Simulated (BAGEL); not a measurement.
**SOF2 (thionyl fluoride) at 6 levels**

Aim: a comparison of 6 runs (HF/STO-3G, HF/def2-SVP, PBE0/def2-SVP, B3LYP/6-31G*, RI-MP2/pcseg-1, CIS/6-311+G**) of SOF2 (thionyl fluoride). 

Program for the calculation: BAGEL 1.2.2.

2 further runs of the same task are left out: 1 that didn't finish, 1 set aside as unsound or not needed.

## 1. The structure to begin with

SOF2: 4 atoms, total charge 0, spin state singlet. As SMILES, `O=S(F)F`. The coordinates come from a PBE0-D4/def2-TZVP relaxation.

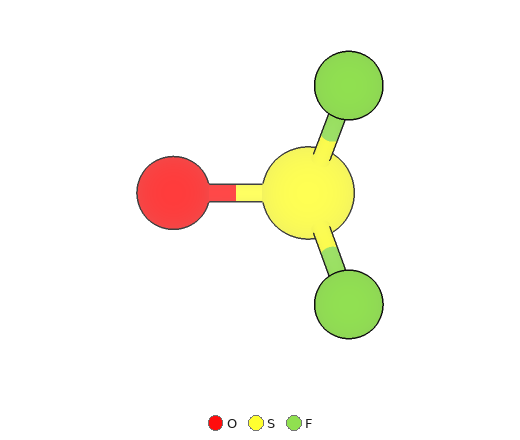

Viewed from a chosen angle; oxygen red, sulfur yellow, fluorine green.

## 2. A single-point energy at HF/STO-3G (run 1)

The input, hf.json:

```json
{ "bagel" : [

{
  "title" : "molecule",
  "basis" : "sto-3g",
  "df_basis" : "qzvpp-jkfit",
  "angstrom" : "true",
  "geometry" : [
    { "atom" : "O", "xyz" : [    0.932400,    0.066600,   -1.017800 ] },
    { "atom" : "S", "xyz" : [   -0.151300,   -0.426200,   -0.245700 ] },
    { "atom" : "F", "xyz" : [   -1.124400,    0.804200,    0.000400 ] },
    { "atom" : "F", "xyz" : [    0.343300,   -0.444600,    1.263100 ] }
  ]
},
{
  "title" : "hf",
  "df" : "false"
},
{
  "title" : "print",
  "file" : "orbitals.molden",
  "orbitals" : "true"
}

]}
```

Run with:

```sh
BAGEL_NUM_THREADS=1 BAGEL hf.json > hf.out
```

Output:

```text
* using 1 threads per process

  ===============================================================
  ===============================================================

  *** Geometry ***

  { "atom" : "O", "xyz" : [      1.761981,      0.125856,     -1.923363 ] },
  { "atom" : "S", "xyz" : [     -0.285916,     -0.805401,     -0.464306 ] },
  { "atom" : "F", "xyz" : [     -2.124808,      1.519718,      0.000756 ] },
  { "atom" : "F", "xyz" : [      0.648743,     -0.840172,      2.386913 ] },

  Number of auxiliary basis functions:      359

  Since a DF basis is specified, we compute 2- and 3-index integrals:
    o Being stored without compression. Storage requirement is 0.002 GB

  Number of basis functions:       24
  Number of electrons      :       42

    * METHOD: MOLECULE                             0.10

  *** RHF ***

  === Nuclear Repulsion ===
   193.9295171332

      * DIIS with orbital gradients will be used.

  === RHF iteration (sto-3g) ===
      0       -662.63898907          0.03253735           0.03
      1       -662.80390850          0.01362238           0.03
      2       -662.83464828          0.00410510           0.03
      3       -662.83915169          0.00096269           0.02
      4       -662.83972746          0.00038041           0.03
      5       -662.83980120          0.00005928           0.02
      6       -662.83980306          0.00001956           0.02
      7       -662.83980333          0.00000393           0.02
      8       -662.83980335          0.00000125           0.03
      9       -662.83980335          0.00000048           0.02
     10       -662.83980335          0.00000017           0.02
     11       -662.83980335          0.00000005           0.02
     12       -662.83980335          0.00000001           0.02
     13       -662.83980335          0.00000000           0.02
    * SCF iteration converged.

    * Permanent dipole moment:
           (    0.688436,     0.589243,    -0.217266) a.u.

    * METHOD: HF                                   0.40

    * METHOD: PRINT                                0.00

  ===============================================================
```

Wall time 0.79 s (1 thread of Intel Xeon Platinum 8488C (Sapphire Rapids), shared host); peak memory 0.23 GiB.

## 3. The energy at HF/def2-SVP (run 2)

The input, job.json:

```json
{ "bagel" : [

{
  "title" : "molecule",
  "basis" : "svp",
  "df_basis" : "qzvpp-jkfit",
  "angstrom" : "true",
  "geometry" : [
    { "atom" : "O", "xyz" : [       0.932400,       0.066600,      -1.017800 ] },
    { "atom" : "S", "xyz" : [      -0.151300,      -0.426200,      -0.245700 ] },
    { "atom" : "F", "xyz" : [      -1.124400,       0.804200,       0.000400 ] },
    { "atom" : "F", "xyz" : [       0.343300,      -0.444600,       1.263100 ] }
  ]
},

{ "title" : "hf", "df" : "false" },

{ "title" : "print", "file" : "orbitals.molden", "orbitals" : "true" }

]}
```

Run with:

```sh
BAGEL_NUM_THREADS=1 BAGEL job.json > job.out
```

Output:

```text
* using 1 threads per process

  ===============================================================
  ===============================================================

  *** Geometry ***

  { "atom" : "O", "xyz" : [      1.761981,      0.125856,     -1.923363 ] },
  { "atom" : "S", "xyz" : [     -0.285916,     -0.805401,     -0.464306 ] },
  { "atom" : "F", "xyz" : [     -2.124808,      1.519718,      0.000756 ] },
  { "atom" : "F", "xyz" : [      0.648743,     -0.840172,      2.386913 ] },

  Number of auxiliary basis functions:      359

  Since a DF basis is specified, we compute 2- and 3-index integrals:
    o Being stored without compression. Storage requirement is 0.010 GB

  Number of basis functions:       60
  Number of electrons      :       42

    * METHOD: MOLECULE                             0.19

  *** RHF ***

  === Nuclear Repulsion ===
   193.9295171332

      * DIIS with orbital gradients will be used.

  === RHF iteration (svp) ===
      0       -666.57982711          0.04532994           0.23
      1       -670.48280603          0.03432424           0.24
      2       -670.81116324          0.00725729           0.23
[... 12 lines of this table left out ...]
     15       -670.83525428          0.00000001           0.17
    * SCF iteration converged.

    * Permanent dipole moment:
           (    0.579655,     0.715573,     0.034179) a.u.

    * METHOD: HF                                   3.36

    * METHOD: PRINT                                0.01

  ===============================================================
```

Run time: 3.9 s. Hardware: 1 thread of Intel Xeon Platinum 8488C (Sapphire Rapids), shared host; peak memory 0.08 GiB.

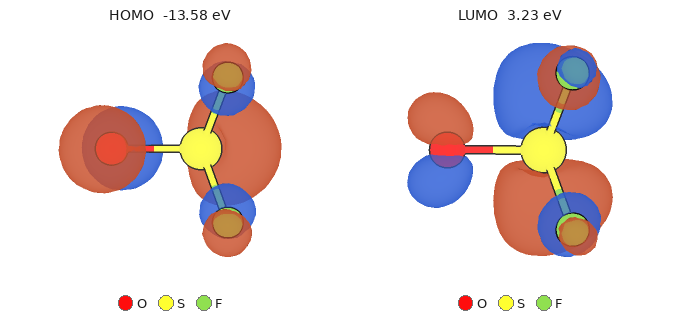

Frontier orbitals of this run, surfaces at ±0.2 Å^-3/2.

Runs 3 to 5 aren't shown in full; the table further down has their settings and results.

## 4. The vertical excitations at CIS/6-311+G(d,p) (density fitting with tzvpp-jkfit) (run 6)

The input, input.json:

```json
{ "bagel" : [

{
  "title" : "molecule",
  "basis" : "6-311+gss.json",
  "df_basis" : "tzvpp-jkfit",
  "geometry" : [
    { "atom" : "O", "xyz" : [  1.76198064,  0.12585576, -1.92336325 ] },
    { "atom" : "S", "xyz" : [ -0.28591556, -0.80540127, -0.46430571 ] },
    { "atom" : "F", "xyz" : [ -2.12480805,  1.51971775,  0.00075589 ] },
    { "atom" : "F", "xyz" : [  0.64874298, -0.84017224,  2.38691307 ] }
  ]
},
{
  "title" : "hf"
},
{
  "title" : "cis",
  "nstate" : 2
}

]}
```

The basis set 6-311+G** is read from a file made from the Basis Set Exchange's data (not shown).

Run with:

```sh
BAGEL_NUM_THREADS=1 BAGEL input.json > input.out
```

Output:

```text
* using 1 threads per process

  ===============================================================
  ===============================================================

  *** Geometry ***

  { "atom" : "O", "xyz" : [      1.761981,      0.125856,     -1.923363 ] },
  { "atom" : "S", "xyz" : [     -0.285916,     -0.805401,     -0.464306 ] },
  { "atom" : "F", "xyz" : [     -2.124808,      1.519718,      0.000756 ] },
  { "atom" : "F", "xyz" : [      0.648743,     -0.840172,      2.386913 ] },

[... 23 lines left out ...]
    * SCF iteration converged.
[... 1 line left out ...]
    * Permanent dipole moment:
           (    0.587462,     0.746054,     0.055251) a.u.

    * METHOD: HF                                   1.15

  === CIS iteration ===

        0     0     0.35490501     0.00315908      0.04
        0     1     0.40374064     0.00155410      0.00

[... 43 lines of this table left out ...]
       15     1     0.33586311     0.00000070      0.00

    * CIS converged

    * Permanent dipole moment: Transition 0 -> 0
           (   -0.280822,     0.239000,    -0.241696) a.u.

    * Permanent dipole moment: Transition 0 -> 1
           (    0.127894,    -0.092462,    -0.240076) a.u.

    * METHOD: CIS                                  0.79

  ===============================================================
```

Wall time 2.5 s (1 thread of Intel Xeon Platinum 8488C (Sapphire Rapids), shared host); peak memory 0.23 GiB.

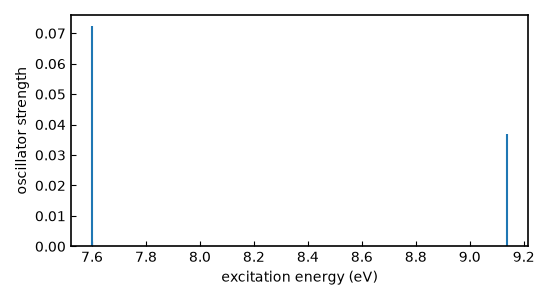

Vertical excitations as sticks.

The roots found:

```tsv
excited state	energy (eV)	strength
1	7.598	0.0724
2	9.139	0.0370
```

## 5. Overview of the runs

```tsv
run	level	integral approximation	Cartesian functions	energy (Eh)	dipole moment (D)	wall time
1	HF/STO-3G	none	no	-662.839803	2.37	0.79 s
2	HF/def2-SVP	none	no	-670.835254	2.34	3.9 s
3	PBE0/def2-SVP (density fitting with qzvpp-jkfit)	qzvpp-jkfit	no	-672.300655	1.78	4.2 s
4	B3LYP/6-31G* (density fitting with qzvpp-jkfit, Cartesian functions)	qzvpp-jkfit	yes	-673.041209	1.73	6.9 s
5	RI-MP2/pcseg-1 (density fitting with qzvpp-jkfit, cc-pv5z-ri for correlation)	qzvpp-jkfit	no	-671.779500	1.84	4.8 s
6	CIS/6-311+G** (density fitting with tzvpp-jkfit)	tzvpp-jkfit	no	-671.274078	–	2.5 s
```

## 6. What came out

```
                                quantity          value
run 6: ground-state or mean-field energy  -671.27408 Eh
         run 6: lowest excitation energy        7.60 eV
```

**Reading.** Over runs 1, 2, 3, 4, 5 the dipole moment (its size) runs from 1.73 D (B3LYP/6-31G*) to 2.37 D (HF/STO-3G). The two ends differ in method and basis. Over runs 1, 2, 3 the HOMO–LUMO gap runs from 8.62 eV (PBE0/def2-SVP) to 16.83 eV (HF/STO-3G). Totals of different functionals can't be ranked against each other. In run 1 the basis is minimal, so the values are rough. All runs together took 23 s, the longest 6.9 s.
